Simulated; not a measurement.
# Cs2NbSi6: from a guess to a relaxed structure, part 2 of 3

Where does this trial cell of Cs2NbSi6 go when cell and atoms are let free?

DFT PBE, scalar-relativistic, plane waves, PAW.

### Step 3. Coarse relaxation

input.yaml

```yaml
crystal:
  lattice:
    - [3.57083594, 2.06162309, 6.48582246]
    - [-3.57083594, 2.06162309, 6.48582246]
    - [0.0, -4.12324618, 6.48582246]
  atoms:
    - { symbol: Cs, position: [0.7917, 0.7917, 0.7917] }
    - { symbol: Cs, position: [0.2083, 0.2083, 0.2083] }
    - { symbol: Nb, position: [0.5, 0.5, 0.5] }
    - { symbol: Si, position: [0.16658998, 0.78471, 0.89936] }
    - { symbol: Si, position: [0.78471, 0.89936, 0.16658998] }
    - { symbol: Si, position: [0.89936, 0.16658998, 0.78471] }
    - { symbol: Si, position: [0.83341002, 0.21529, 0.10064] }
    - { symbol: Si, position: [0.21529, 0.10064, 0.83341002] }
    - { symbol: Si, position: [0.10064, 0.83341002, 0.21529] }
basis:
  ecutwfc: 420
kpoints:
  mp_grid: { grid: [3, 3, 3] }
hamiltonian:
  xc: pbe
scf:
  occupations: { method: gaussian, width: 0.1 }
  lower_state_search: "off"
output:
  forces: true
  stress: true
  eigenvalues: true
relax:
  adjacent_minimum: "off"
  f_tol: 0.04
  max_steps: 70
  cell: { stress_tol: 0.4 }
```

Launch:

```sh
$ dft run input.yaml --threads 1 --pin off --max-ram 2560MiB --backend cpu --events-out ev --progress --plain --runs-dir out
```

Log:

```text
Warning: RAYON_NUM_THREADS=1 ignored (pool sized by the plan → 1); use --threads N
Engine: dft, aarch64-unknown-linux-gnu
Pseudopotentials: kind: paw
Pseudopotential: Cs, paw, valence charge 9, recommended cutoff 420 eV (normal), Cs.paw
Pseudopotential: Nb, paw, valence charge 13, recommended cutoff 420 eV (normal), Nb.paw
Pseudopotential: Si, paw, valence charge 4, recommended cutoff 420 eV (normal), Si.paw
Functional definition: PBE
  parameter kappa = 0.804
  parameter beta = 0.06672455060314922
  exchange = pbe_x(kappa = kappa, mu = beta*pi^2/3)
  correlation = pbe_c(beta = beta)
Crystal: 9 atoms, lattice volume = 286.481 Å³
Basis set: ecut = 420 eV, 5565 PW (Γ), exchange–correlation on 108×108×108 points (8 copies of the dense FFT grid, shifted against one another)
Bands: 37, of which v1, the nominal top of the filled ones, is band 28 counted from 1 (27 counted from 0)
Symmetry: 6 space group operations
Space group: R-3 (ITA 148), of the structure as read, at distance tolerance 6.6e-5 Å
k-points: 6 of 27
Non-local potential: Cs, projectors of the file, l = 0: 3, l = 1: 2, l = 2: 2, l = 3: 2
Non-local potential: Nb, projectors of the file, l = 0: 3, l = 1: 2, l = 2: 2, l = 3: 1
Non-local potential: Si, projectors of the file, l = 0: 2, l = 1: 2, l = 2: 2
PAW form: soft (Blöchl's): semilocal exchange-correlation on the pseudo side does not see the compensation charge
PAW one-centre angular grid: Cs, 194 points (default); XC on 64 Gauss nodes
PAW one-centre angular grid: Nb, 590 points (default); XC on 64 Gauss nodes
PAW one-centre angular grid: Si, 110 points (default); XC on 64 Gauss nodes
Initial density: superposition of atomic densities (neutral atoms: chi_scale 0, normalization atom), corrected by the library's trained network
Initial wavefunctions: pseudopotential atomic-orbital guess
Functional: x = pbe(κ = 0.804, μ = 0.2195149727645171), c = pbe(β = 0.06672455060314922)
SCF iter   1: F=—  HF=-19701.037969 eV  |F-HF|=—  |Δ(HF+E_count)|=         —  Δρ=2.01e-2  dr2=4.57e0  ethr=1.77e-3  ⟨swp⟩=9.8  Hψ=1200  notcnv=0
preconditioner: auto → Kerker (q_TF=auto, 2.072 Å⁻¹)  [metal: Δε(μ)=0.023 eV  Ē_g=6.783 eV  σ=0.100 eV  W_gap=0.13  n_scr=52 (ndim 8)  ℏωp=14.4 eV  f_vac=0.002  D(μ)=12.77/eV (n_scr^D=118)]
SCF iter   2: F=—  HF=-19700.753855 eV  |F-HF|=—  |Δ(HF+E_count)|=   2.84e-1  Δρ=7.58e-3  dr2=7.03e-1  ethr=1.77e-3  ⟨swp⟩=2.2  Hψ=293  notcnv=0
SCF iter   3: F=—  HF=-19700.702481 eV  |F-HF|=—  |Δ(HF+E_count)|=   5.14e-2  Δρ=2.72e-3  dr2=3.25e-2  ethr=1.28e-3  ⟨swp⟩=1.3  Hψ=218  notcnv=0  defer=3
SCF iter   4: F=—  HF=-19700.704998 eV  |F-HF|=—  |Δ(HF+E_count)|=   2.52e-3  Δρ=1.89e-3  dr2=1.37e-2  ethr=5.92e-5  ⟨swp⟩=2.7  Hψ=352  notcnv=0  defer=10
SCF iter   5: F=—  HF=-19700.703694 eV  |F-HF|=—  |Δ(HF+E_count)|=   1.30e-3  Δρ=5.06e-4  dr2=1.93e-3  ethr=2.50e-5  ⟨swp⟩=1.5  Hψ=212  notcnv=0  defer=10
SCF iter   6: F=—  HF=-19700.703973 eV  |F-HF|=—  |Δ(HF+E_count)|=   2.78e-4  Δρ=3.21e-4  dr2=1.09e-3  ethr=3.52e-6  ⟨swp⟩=2.0  Hψ=279  notcnv=0  defer=11
SCF iter   7: F=—  HF=-19700.703944 eV  |F-HF|=—  |Δ(HF+E_count)|=   2.85e-5  Δρ=8.64e-5  dr2=6.77e-5  ethr=1.98e-6  ⟨swp⟩=1.0  Hψ=220  notcnv=0  defer=12
SCF iter   8: F=—  HF=-19700.703860 eV  |F-HF|=—  |Δ(HF+E_count)|=   8.41e-5  Δρ=1.54e-5  dr2=1.98e-6  ethr=1.23e-7  ⟨swp⟩=1.8  Hψ=226  notcnv=0  defer=13
SCF iter   9: F=—  HF=-19700.703861 eV  |F-HF|=—  |Δ(HF+E_count)|=   6.30e-7  Δρ=4.51e-6  dr2=2.17e-7  ethr=3.60e-9  ⟨swp⟩=2.0  Hψ=331  notcnv=0  defer=13
SCF iter  10: F=-19700.703861 eV  HF=-19700.703861 eV  |F-HF|=1.09e-10  |Δ(HF+E_count)|=   5.27e-8  Δρ=1.19e-6  dr2=1.78e-8  ethr=1.82e-10  ⟨swp⟩=12.2  Hψ=1023  notcnv=0
SCF 1 converged in 10 iterations: F = -19700.703861 eV  dr2 = 1.78e-8
relax step   1: F+E_penalty+E_count = -19700.70386077 eV  Δ(F+E_penalty+E_count) = +0.000e0 eV  max|allowed force component| = 1.545e0 eV/Å  Δτ_max = 0.0000 Å  P = -0.106 GPa  Ω = 286.481 Å³  (10 SCF iters, dr2 threshold 1.00e-7 eV, accepted)
Crystal: 9 atoms, lattice volume = 268.774 Å³
Basis set: ecut = 420 eV, 5301 PW (Γ), exchange–correlation on 108×108×108 points (8 copies of the dense FFT grid, shifted against one another)
Initial density: handed on by an earlier stage of this run
Initial wavefunctions: those handed on with the density
iter 1 solved again at ethr=1.57e-3 eV; its pass at ethr=3.10e-3 eV (dr2=8.62e-1 eV) is discarded
SCF iter   1: F=—  HF=-19702.398386 eV  |F-HF|=—  |Δ(HF+E_count)|=         —  Δρ=1.12e-2  dr2=8.95e-1  ethr=1.57e-3  ⟨swp⟩=1.0  Hψ=1160  notcnv=0
preconditioner: auto → Resta (q_TF=auto, 2.094 Å⁻¹)  ε∞=5.6  [insulator: Δε(μ)=0.141 eV  Ē_g=6.927 eV  σ=0.100 eV  W_gap=0.60  n_scr=46 (ndim 8)  ℏωp=14.9 eV  f_vac=0.000  D(μ)=7.28/eV (n_scr^D=58)  ε∞_Penn≈5.6]
SCF iter   2: F=—  HF=-19702.319495 eV  |F-HF|=—  |Δ(HF+E_count)|=   7.89e-2  Δρ=4.77e-3  dr2=1.26e-1  ethr=1.57e-3  ⟨swp⟩=1.0  Hψ=222  notcnv=0
SCF iter   3: F=—  HF=-19702.307899 eV  |F-HF|=—  |Δ(HF+E_count)|=   1.16e-2  Δρ=1.24e-3  dr2=5.67e-3  ethr=2.28e-4  ⟨swp⟩=2.5  Hψ=315  notcnv=0
SCF iter   4: F=—  HF=-19702.308169 eV  |F-HF|=—  |Δ(HF+E_count)|=   2.71e-4  Δρ=4.63e-4  dr2=6.05e-4  ethr=1.03e-5  ⟨swp⟩=2.3  Hψ=388  notcnv=0
SCF iter   5: F=—  HF=-19702.308123 eV  |F-HF|=—  |Δ(HF+E_count)|=   4.59e-5  Δρ=1.30e-4  dr2=4.76e-5  ethr=1.10e-6  ⟨swp⟩=2.0  Hψ=354  notcnv=0
SCF iter   6: F=—  HF=-19702.308131 eV  |F-HF|=—  |Δ(HF+E_count)|=   7.95e-6  Δρ=4.35e-5  dr2=5.58e-6  ethr=8.66e-8  ⟨swp⟩=2.5  Hψ=321  notcnv=0
SCF iter   7: F=-19702.308134 eV  HF=-19702.308134 eV  |F-HF|=1.08e-7  |Δ(HF+E_count)|=   2.57e-6  Δρ=7.14e-6  dr2=2.04e-7  ethr=1.64e-9  ⟨swp⟩=8.7  Hψ=1076  notcnv=0
SCF 2 converged in 7 iterations: F = -19702.308134 eV  dr2 = 2.04e-7
relax step   2: F+E_penalty+E_count = -19702.30813403 eV  Δ(F+E_penalty+E_count) = -1.604e0 eV  max|allowed force component| = 1.159e0 eV/Å  Δτ_max = 0.1949 Å  P = -2.377 GPa  Ω = 268.774 Å³  energy of the carried Pulay correction = +1.095e-3 eV  (7 SCF iters, dr2 threshold 9.00e-7 eV, accepted)
Crystal: 9 atoms, lattice volume = 244.003 Å³
Basis set: ecut = 420 eV, 4767 PW (Γ), exchange–correlation on 108×108×108 points (8 copies of the dense FFT grid, shifted against one another)
iter 1 solved again at ethr=2.41e-3 eV; its pass at ethr=3.10e-3 eV (dr2=1.33e0 eV) is discarded
SCF iter   1: F=—  HF=-19704.281448 eV  |F-HF|=—  |Δ(HF+E_count)|=         —  Δρ=1.51e-2  dr2=1.35e0  ethr=2.41e-3  ⟨swp⟩=1.0  Hψ=1243  notcnv=0
preconditioner: auto → Kerker (q_TF=auto, 2.128 Å⁻¹)  [metal: Δε(μ)=0.097 eV  Ē_g=7.057 eV  σ=0.100 eV  W_gap=0.50  n_scr=46 (ndim 8)  ℏωp=15.6 eV  f_vac=0.000  D(μ)=6.65/eV (n_scr^D=52)]
SCF iter   2: F=—  HF=-19704.181761 eV  |F-HF|=—  |Δ(HF+E_count)|=   9.97e-2  Δρ=6.80e-3  dr2=2.23e-1  ethr=2.41e-3  ⟨swp⟩=1.2  Hψ=225  notcnv=0
SCF iter   3: F=—  HF=-19704.158121 eV  |F-HF|=—  |Δ(HF+E_count)|=   2.36e-2  Δρ=1.53e-3  dr2=9.07e-3  ethr=4.05e-4  ⟨swp⟩=2.2  Hψ=269  notcnv=0
SCF iter   4: F=—  HF=-19704.158448 eV  |F-HF|=—  |Δ(HF+E_count)|=   3.27e-4  Δρ=3.87e-4  dr2=6.69e-4  ethr=1.65e-5  ⟨swp⟩=2.7  Hψ=396  notcnv=0
SCF iter   5: F=—  HF=-19704.158385 eV  |F-HF|=—  |Δ(HF+E_count)|=   6.37e-5  Δρ=1.37e-4  dr2=1.13e-4  ethr=1.22e-6  ⟨swp⟩=1.7  Hψ=250  notcnv=0
SCF iter   6: F=—  HF=-19704.158399 eV  |F-HF|=—  |Δ(HF+E_count)|=   1.40e-5  Δρ=6.25e-5  dr2=2.76e-5  ethr=2.06e-7  ⟨swp⟩=2.7  Hψ=369  notcnv=0
SCF iter   7: F=—  HF=-19704.158398 eV  |F-HF|=—  |Δ(HF+E_count)|=   4.01e-7  Δρ=1.69e-5  dr2=1.93e-6  ethr=5.01e-8  ⟨swp⟩=1.8  Hψ=233  notcnv=0
SCF iter   8: F=-19704.158398 eV  HF=-19704.158398 eV  |F-HF|=2.53e-8  |Δ(HF+E_count)|=   1.01e-7  Δρ=4.11e-6  dr2=9.90e-8  ethr=1.64e-9  ⟨swp⟩=7.7  Hψ=1021  notcnv=0
SCF 3 converged in 8 iterations: F = -19704.158398 eV  dr2 = 9.90e-8
relax step   3: F+E_penalty+E_count = -19704.15839823 eV  Δ(F+E_penalty+E_count) = -1.850e0 eV  max|allowed force component| = 6.417e-1 eV/Å  Δτ_max = 0.1950 Å  P = -4.178 GPa  Ω = 244.003 Å³  energy of the carried Pulay correction = +2.750e-3 eV  (8 SCF iters, dr2 threshold 9.00e-7 eV, accepted)
[... 12 lines left out ...]
relax step   4: F+E_penalty+E_count = -19705.37091950 eV  Δ(F+E_penalty+E_count) = -1.213e0 eV  max|allowed force component| = 4.348e-1 eV/Å  Δτ_max = 0.1581 Å  P = -3.224 GPa  Ω = 218.928 Å³  energy of the carried Pulay correction = +4.591e-3 eV  (7 SCF iters, dr2 threshold 9.00e-7 eV, accepted)
[... 11 lines left out ...]
relax step   5: F+E_penalty+E_count = -19705.74874103 eV  Δ(F+E_penalty+E_count) = -3.778e-1 eV  max|allowed force component| = 3.297e-1 eV/Å  Δτ_max = 0.1619 Å  P = +0.085 GPa  Ω = 200.890 Å³  energy of the carried Pulay correction = +6.033e-3 eV  (6 SCF iters, dr2 threshold 9.00e-7 eV, accepted)
[... 12 lines left out ...]
relax step   6: F+E_penalty+E_count = -19705.84882401 eV  Δ(F+E_penalty+E_count) = -1.001e-1 eV  max|allowed force component| = 1.675e-1 eV/Å  Δτ_max = 0.1243 Å  P = -0.213 GPa  Ω = 202.860 Å³  energy of the carried Pulay correction = +5.870e-3 eV  (6 SCF iters, dr2 threshold 9.00e-7 eV, accepted)
[... 12 lines left out ...]
relax step   7: F+E_penalty+E_count = -19705.85660968 eV  Δ(F+E_penalty+E_count) = -7.786e-3 eV  max|allowed force component| = 1.468e-1 eV/Å  Δτ_max = 0.0541 Å  P = -0.300 GPa  Ω = 204.488 Å³  energy of the carried Pulay correction = +5.736e-3 eV  (6 SCF iters, dr2 threshold 9.00e-7 eV, accepted)
[... 13 lines left out ...]
relax step   8: F+E_penalty+E_count = -19705.86379971 eV  Δ(F+E_penalty+E_count) = -7.190e-3 eV  max|allowed force component| = 2.578e-3 eV/Å  Δτ_max = 0.0213 Å  P = -0.029 GPa  Ω = 202.989 Å³  energy of the carried Pulay correction = +5.859e-3 eV  (6 SCF iters, dr2 threshold 9.00e-7 eV, accepted)
Basis set: ecut = 420 eV, 3907 PW (Γ), exchange–correlation on 90×90×90 points (8 copies of the dense FFT grid, shifted against one another)
Initial wavefunctions: pseudopotential atomic-orbital guess (no wavefunctions were taken with the density)
iter 1 solved again at ethr=5.37e-6 eV; its pass at ethr=3.10e-3 eV (dr2=2.95e-3 eV) is discarded
SCF iter   1: F=—  HF=-19705.861945 eV  |F-HF|=—  |Δ(HF+E_count)|=         —  Δρ=1.09e-4  dr2=2.47e-6  ethr=5.37e-6  ⟨swp⟩=2.2  Hψ=1532  notcnv=0
eigensolver tolerance schedule: the retry pair's looser diagonalisation over-reported the residual by 1195.48 of it (diagonalisation noise at an unbounded share of the residual, at the tolerance the schedule requests for it); recorded, not acted on — ethr = c·dr2/N_el stays at c = 1.0e-1
preconditioner: auto → Resta (q_TF=auto, 2.195 Å⁻¹)  ε∞=6.4  [insulator: Δε(μ)=0.237 eV  Ē_g=7.325 eV  σ=0.100 eV  W_gap=0.83  n_scr=26 (ndim 8)  ℏωp=17.1 eV  f_vac=0.000  D(μ)=4.60/eV (n_scr^D=26)  ε∞_Penn≈6.4]
SCF iter   2: F=—  HF=-19705.861963 eV  |F-HF|=—  |Δ(HF+E_count)|=   1.77e-5  Δρ=5.69e-5  dr2=6.72e-7  ethr=4.49e-9  ⟨swp⟩=2.5  Hψ=410  notcnv=0
iter 3 did not close the SCF: its close was put off for the readings that it lacked (scf_convergence_deferred on its scf_iter line)
SCF iter   3: F=-19705.861966 eV  HF=-19705.861966 eV  |F-HF|=1.56e-9  |Δ(HF+E_count)|=   2.76e-6  Δρ=2.16e-6  dr2=4.16e-9  ethr=1.22e-9  ⟨swp⟩=2.0  Hψ=385  notcnv=0
iter 4 did not close the SCF: its close was put off for the readings that it lacked (scf_convergence_deferred on its scf_iter line)
SCF iter   4: F=-19705.861966 eV  HF=-19705.861966 eV  |F-HF|=1.56e-10  |Δ(HF+E_count)|=   2.49e-9  Δρ=6.55e-7  dr2=4.38e-10  ethr=7.56e-12  ⟨swp⟩=2.3  Hψ=366  notcnv=0
iter 5 did not close the SCF: its close was put off for the readings that it lacked (scf_convergence_deferred on its scf_iter line)
SCF iter   5: F=-19705.861966 eV  HF=-19705.861966 eV  |F-HF|=3.64e-12  |Δ(HF+E_count)|=  2.98e-10  Δρ=7.29e-8  dr2=1.09e-11  ethr=1.00e-12  ⟨swp⟩=2.2  Hψ=348  notcnv=0
SCF iter   6: F=-19705.861966 eV  HF=-19705.861966 eV  |F-HF|=7.28e-12  |Δ(HF+E_count)|=  3.64e-12  Δρ=1.25e-8  dr2=4.07e-13  ethr=1.00e-12  ⟨swp⟩=5.7  Hψ=664  notcnv=0
SCF 9 converged in 6 iterations: F = -19705.861966 eV  dr2 = 4.07e-13
relax step   9: F+E_penalty+E_count = -19705.86196569 eV  Δ(F+E_penalty+E_count) = +1.834e-3 eV  max|allowed force component| = 2.567e-3 eV/Å  Δτ_max = 0.0000 Å  P = -0.041 GPa  Ω = 202.989 Å³  stress off target by 6.12e-2 GPa  SCF on the basis re-selected at this cell (its energy is not comparable with the rows above)  (6 SCF iters)
basis re-selected at this cell: Δ(F+E_penalty+E_count) = +1.834e-3 eV, ΔP = -0.012 GPa vs the last step (what re-selecting the basis moved, of the pressure what is left beyond the Pulay correction that the steps carried, after the strain that the cell walked since its last selection, with what the two solves' SCF thresholds leave and, on support functions, any second-order correction that the steps lacked; it is no measure of the basis error at this ecutwfc). The dense FFT grid was sized anew with the basis: this SCF ran on 45×45×45 points, the steps before it on 54×54×54, so part of this shift can come from that change (see relax.cell in the input reference). This SCF's stress stands 6.12e-2 GPa from its target on what of the cell is left free (relax.cell.stress_tol is 4.00e-1 GPa) and its largest allowed force component is 2.57e-3 eV/Å (relax.f_tol is 4.00e-2 eV/Å): within both
SCF converged after 6 iterations
Free energy (F): -19705.861966 eV
Harris-Foulkes:  -19705.861966 eV  (|F-HF|=7.28e-12)
Internal energy: -19705.838955 eV  (E = F + TS)
E sigma→0 (E₀):  -19705.850460 eV
Entropy (-TS):   -0.023011 eV (-2.557 meV/atom)
Fermi energy:    8.484108 eV
--- Per-component energies (eV) ---
  E_band       = -132.311344
  E_kinetic    = 916.798534
  E_local      = -1580.058628  (includes V_loc(G=0)·N_el)
  E_nonlocal   = 335.129104
  E_hartree    = 551.547280
  E_xc         = -855.260727
  E_vxc        = -746.492884  (∫ρ·V_xc dr)
  E_paw        = -16280.876409  (= ΣΔE_a)
  E_vpaw       = -160.782070  (= ΣTr[D̂ρ^β])
  E_aug_tail   = 0.000042  (compensation charges beyond the density's cutoff)
  E_ewald      = -2793.118152
  E_smearing   = -0.023011  (= −TS)
  E_closure    = 0.000000  (closes the sum)
  Σ components = -19705.861966   (vs F -19705.861966, Δ=0.00e0)
--- Forces (eV/Å), atoms counted from 1 ---
  atom   1  Cs    -0.00000000    -0.00000000     0.00256694
  atom   2  Cs     0.00000000     0.00000000    -0.00256694
  atom   3  Nb     0.00000000     0.00000000     0.00000000
  atom   4  Si     0.00033394    -0.00020334    -0.00100667
  atom   5  Si    -0.00034307    -0.00018753    -0.00100667
  atom   6  Si     0.00000913     0.00039087    -0.00100667
  atom   7  Si    -0.00033394     0.00020334     0.00100667
  atom   8  Si     0.00034307     0.00018753     0.00100667
  atom   9  Si    -0.00000913    -0.00039087     0.00100667
  max |Σ_I F_I| component: 4.34e-18 eV/Å
--- Stress (GPa, compression-positive) ---
       -0.031261      -0.000000      -0.000000
        0.000000      -0.031261       0.000000
       -0.000000      -0.000000      -0.061229
  P = ⅓ Tr σ = -0.0413 GPa (-0.413 kbar)
--- Band table (eV; the first three rows and the last of 6) ---
  k-point 0: bands = ["-46.5265", "-22.5530", "-22.5530", "-22.5530", "-12.4609", "-12.3601", "-3.0380", "-0.1685", "-0.1685", "-0.1681", "-0.0362", "-0.0362", "-0.0348", "1.3382", "1.3394", "1.3394", "3.4393", "3.4393", "3.7634", "6.8562", "6.8576", "6.8576", "6.9772", "6.9794", "6.9794", "9.0161", "9.0161", "9.0168", "9.3572", "9.3572", "10.2222", "10.2222", "10.2233", "11.1059", "13.0763", "13.0763", "13.1041"]
  k-point 1: bands = ["-46.5265", "-22.5530", "-22.5530", "-22.5530", "-12.4326", "-12.3826", "-3.1774", "-0.6899", "-0.4720", "-0.4709", "0.0409", "0.0414", "0.5930", "1.5920", "1.7064", "1.7076", "3.7919", "3.7928", "4.9043", "5.8477", "6.1023", "6.5630", "6.5635", "6.7465", "6.7474", "8.0197", "8.0203", "8.6520", "9.9896", "9.9899", "10.4707", "10.5796", "10.5801", "11.5451", "12.2177", "12.2178", "12.6115"]
  k-point 2: bands = ["-46.5265", "-22.5531", "-22.5530", "-22.5530", "-12.4311", "-12.3818", "-3.2482", "-0.8572", "-0.8570", "0.1058", "0.3785", "0.3962", "0.3969", "0.6691", "2.1154", "2.1157", "3.4925", "3.6903", "5.2717", "5.5614", "6.4593", "6.4598", "6.4865", "6.9743", "6.9754", "8.3196", "8.3203", "8.3882", "9.1607", "9.5267", "10.0363", "10.2763", "10.2773", "11.1006", "11.5473", "12.1327", "12.1346"]
  k-point 5: bands = ["-46.5265", "-22.5531", "-22.5530", "-22.5530", "-12.4056", "-12.4053", "-3.2840", "-0.9993", "-0.7866", "-0.3480", "0.2853", "0.4826", "0.5346", "1.6983", "1.8565", "1.9966", "3.3125", "3.9936", "5.5936", "5.7523", "5.9609", "6.4990", "6.5245", "6.5983", "7.1903", "7.8191", "8.0543", "8.4137", "9.4522", "9.5093", "9.6728", "9.8741", "10.6265", "11.4851", "11.6311", "11.7608", "11.9369"]
--- Relaxed structure (8 steps of the walk, 8 accepted, 1 SCFs on fresh bases) ---
  F+E_penalty+E_count = -19705.86196569 eV   max|allowed force component| = 2.567e-3 eV/Å   (the final SCF, on the basis selected at the relaxed cell)
  cell:  # Å, volume = 202.9886 Å³
    - [3.298050515181432, 1.9041303527409836, 5.38724156417862]
    - [-3.298050515181432, 1.9041303527409836, 5.38724156417862]
    - [3.4641450716460514e-18, -3.8082607054819673, 5.38724156417862]
  atoms:
    - { symbol: Cs, position: [0.7500064859963121, 0.7500064859963121, 0.7500064859963121] }
    - { symbol: Cs, position: [0.24999351400368752, 0.24999351400368752, 0.24999351400368752] }
    - { symbol: Nb, position: [0.49999999999999983, 0.49999999999999983, 0.49999999999999983] }
    - { symbol: Si, position: [0.1942303000160131, 0.8058222544180613, 0.8057973000128719] }
    - { symbol: Si, position: [0.8058222544180613, 0.8057973000128719, 0.1942303000160131] }
    - { symbol: Si, position: [0.8057973000128719, 0.19423030001601305, 0.8058222544180614] }
    - { symbol: Si, position: [0.8057696999839867, 0.1941777455819385, 0.194202699987128] }
    - { symbol: Si, position: [0.1941777455819385, 0.19420269998712802, 0.8057696999839867] }
    - { symbol: Si, position: [0.19420269998712802, 0.8057696999839868, 0.19417774558193848] }
```

It took 41 s on 1 thread of Arm Neoverse V2, shared host; peak memory 0.54 GiB.

The steps of the relaxation:

```csv
step,energy from step 1 (eV/cell),largest force component (eV/Å),pressure (GPa),volume (Å³)
1,0.0000,1.5448,-0.11,286.48
2,-1.6043,1.1595,-2.38,268.77
3,-3.4545,0.6417,-4.18,244.00
4,-4.6671,0.4348,-3.22,218.93
5,-5.0449,0.3297,0.08,200.89
6,-5.1450,0.1675,-0.21,202.86
7,-5.1527,0.1468,-0.30,204.49
8,-5.1599,0.0026,-0.03,202.99
9,-5.1581,0.0026,-0.04,202.99
```

Step 1 is the start. Step 9 repeats the geometry before it on a plane-wave basis chosen anew for that cell, so its energy need not be comparable with the rows above.

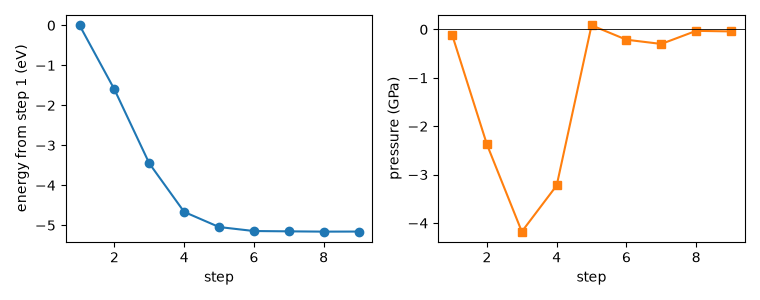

Energy and pressure along the relaxation.

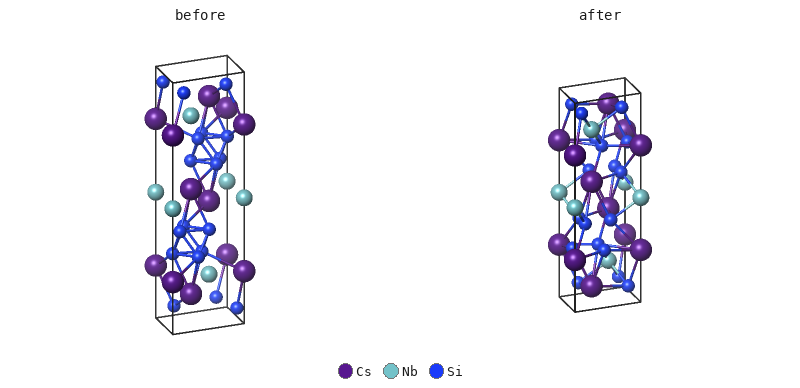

The structure before (left) and after (right) the relaxation, drawn at the same scale.

Lengths and angles in the start's conventional setting:

|  | before | after | change |
| --- | --- | --- | --- |
| a (Å) | 7.142 | 6.596 | -7.6 % |
| b (Å) | 7.142 | 6.596 | -7.6 % |
| c (Å) | 19.457 | 16.162 | -16.9 % |
| volume (Å³/atom) | 31.83 | 22.55 | -29.1 % |
| shortest distance (Å) | 2.390 | 2.562 | +7.2 % |
| space group (0.01 Å) | R-3 | Fm-3m | changed |

[end of part 2 of 3]
